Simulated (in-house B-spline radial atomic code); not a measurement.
# Pr⁴¹⁺: excited configurations

Wanted: excitation energies of Pr⁴¹⁺ as differences of total energies (ΔSCF).

Method: non-relativistic Hartree-Fock, average of configuration, point nucleus, basis-set limit. Code: in-house B-spline radial atomic code version 1.

### Step 1. Starting point

```
element       : praseodymium (Z = 59)
charge        : +41
electrons     : 18
configuration : [Ne] 3s2 3p6
Hamiltonian   : non-relativistic
nucleus       : point
```

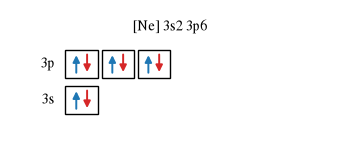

Outer shells as boxes.

Settings of the run:

```ini
Z = 59
electrons = 18.0
configuration = [Ne] 3s2 3p6
hamiltonian = nr
method = hf
spin_polarised = False
```

The reference is known from an earlier run: -7504.421960 hartree in all. Up to eight levels, counted from the top:

```
orbital  occupation  energy (eV)  <r> (bohr)
     1s           2     -42521.2     0.02573
     2s           2     -8679.24      0.1086
     2p           6     -8350.08     0.09226
     3s           2     -3342.51      0.2632
     3p           6     -3204.51      0.2510
```

### Step 2. Configuration [He] 2s2 2p4 3s2 3p6 4f1 5g1

Settings of the run:

```ini
Z = 59
electrons = 18.0
configuration = [He] 2s2 2p4 3s2 3p6 4f1 5g1
hamiltonian = nr
method = hf
spin_polarised = False
```

From the run's result record (rounded, not every field):

```text
{
  "status": "converged",
  "iterations": 8,
  "energy [hartree]": {"total": -6977.56681026, "kinetic": 6977.5668118, "nuclear": -14745.8052637, "coulomb": 891.006469221, "exact_exchange": -100.33482755},
  "orbitals [hartree, bohr; first row names the columns]": [
    ["name", "occ", "eps", "<r>"],
    ["1s", 2.0, -1582.0133, 0.025697],
    ["2s", 2.0, -329.64991, 0.10749],
    ["2p", 4.0, -320.25217, 0.091397],
    ["3s", 2.0, -127.11528, 0.25789],
    ["3p", 6.0, -122.4634, 0.24454],
    ["4f", 1.0, -58.02941, 0.39874],
    ["5g", 1.0, -35.519658, 0.64559]
  ],
  "sum_r [bohr^k]": {"-1": 249.9289, "1": 3.659304, "2": 1.26723},
  "energy_minus_base [hartree]": 526.85515
}
```

Wall time 0.11 s (1 thread, shared host).

energy_minus_base is the energy less that of the reference run.

### Step 3. All configurations in order

| net move | configuration | energy above the reference (eV) | largest <r> (bohr) |
| --- | --- | --- | --- |
| 2×2p → 4f, 5g | [He] 2s2 2p4 3s2 3p6 4f1 5g1 | 14336.5 | 0.646 |

**Reading.** The promotion costs 14336.5 eV. 1 of them lies more than 2 % above the ionisation threshold that Koopmans' theorem gives (3204.51 eV), where such states can decay by emitting an electron. These are averages over configurations, without correlation, not spectroscopic levels.
